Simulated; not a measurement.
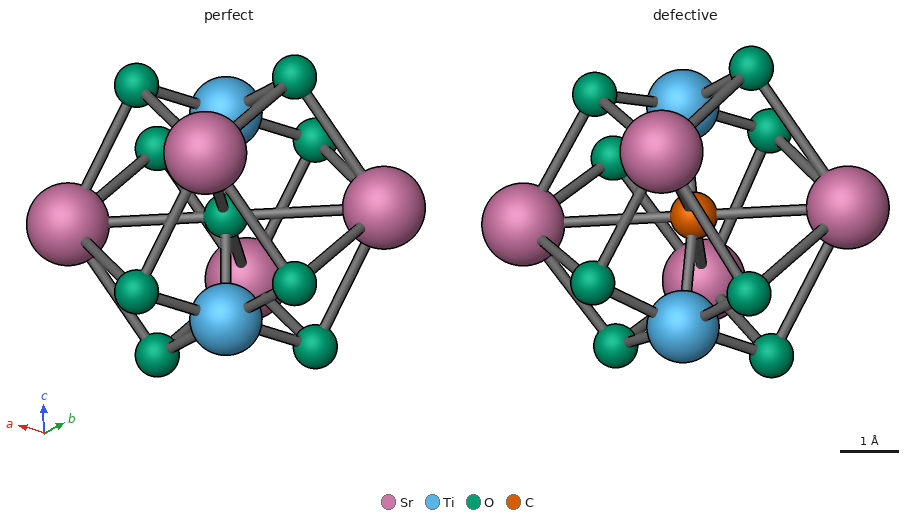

Left: perfect SrTiO3. Right: the same region with one point defect, after relaxing the atoms in a supercell of 40 sites. The picture is a ball-and-stick view of the atoms within 3.8 Å of one point, seen from a free direction.

Theory: DFT, PBEsol, PAW, plane waves. Set-up: plane-wave cutoff 420 eV; k-point mesh 1 × 1 × 1; mesh shifted by (0.25, 0.25, 0.25); collinear spin. Fermi-Dirac smearing of 0.01 eV. A uniform background neutralises the charged cell. The axes drawn are those of the host's conventional cell.

Q: What kind of defect was made?

A: An oxygen atom is replaced by carbon.

The charge state of the cell is +1.

Q: What does the relaxation do around it?

A: In the host the O atom has 2 Ti at 1.95 Å; the C atom ends with 2 Ti at 2.09 Å. Of the host's atoms, an oxygen atom moves furthest from its site, by 0.36 Å. The C atom itself moves 0.19 Å from where it was put. The cell's net moment is 3.00 μB.

Limits of the set-up: the periodic images lie only 7.8 Å apart, so the values are limited by the cell's size; the cell is charged, on a uniform background, and energies carry no finite-size correction.

Timing: the PBEsol relaxation behind this (40 atoms in its input) took 12 s of wall time on one NVIDIA GB200 GPU, with 8 threads of Arm Neoverse V2. Launch command: `dft run in.yaml --threads 8 --pin off --max-ram 118750MiB --runs-dir r --events-out ev --progress --plain --backend cuda --devices 0, --max-vram 170GiB`. The machine was shared, so the time is rough. The program was a development build.
